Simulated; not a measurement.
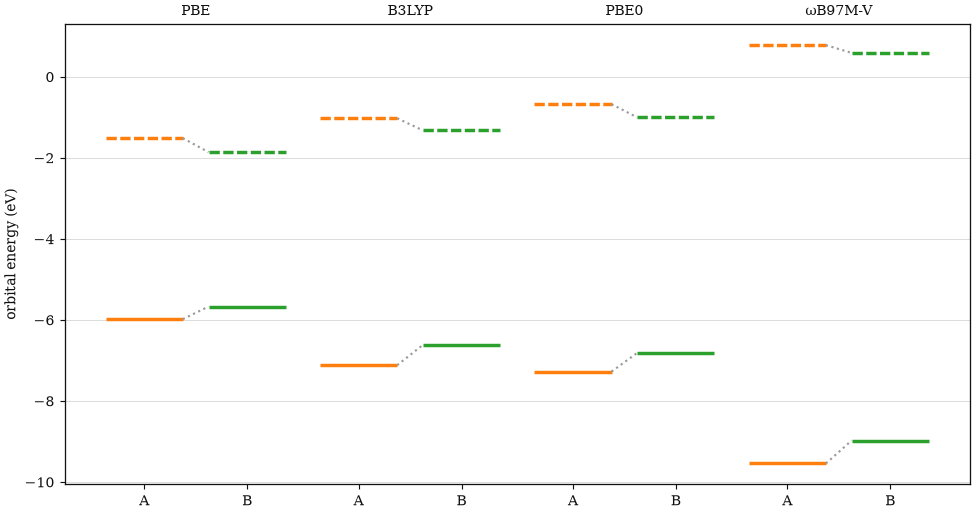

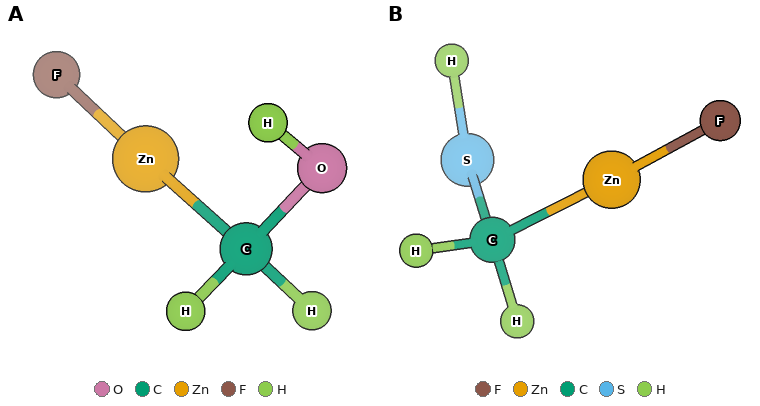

One change: A, CH₃FOZn (SMILES O[CH2][Zn][F]), becomes B, CH₃FSZn (SMILES [F][Zn][CH2]S). OH on C is replaced by SH. HOMO (solid) and LUMO (dashed) computed in def2-TZVPP at PBE0-D4/def2-TZVP geometries, both minima by their frequencies, gas phase. Empty levels above zero depend strongly on the basis.

Q: What does the change do to HOMO and LUMO?

A: PBE: the HOMO rises by 0.31 eV, the LUMO falls by 0.35 eV, and the separation goes from 4.47 to 3.81 eV. B3LYP: the HOMO rises by 0.50 eV, the LUMO falls by 0.30 eV, and the separation goes from 6.09 to 5.29 eV. PBE0: the HOMO rises by 0.46 eV, the LUMO falls by 0.33 eV, and the separation goes from 6.60 to 5.81 eV. ωB97M-V: the HOMO rises by 0.56 eV, the LUMO falls by 0.19 eV, and the separation goes from 10.32 to 9.56 eV.

Q: Do the functionals agree on the effect?

A: They agree on the direction for both levels; the HOMO shift lies between 0.31 and 0.56 eV and the LUMO shift between −0.35 and −0.19 eV, while the separations themselves differ by up to 5.9 eV between functionals.

Note: one conformer of each flexible molecule.
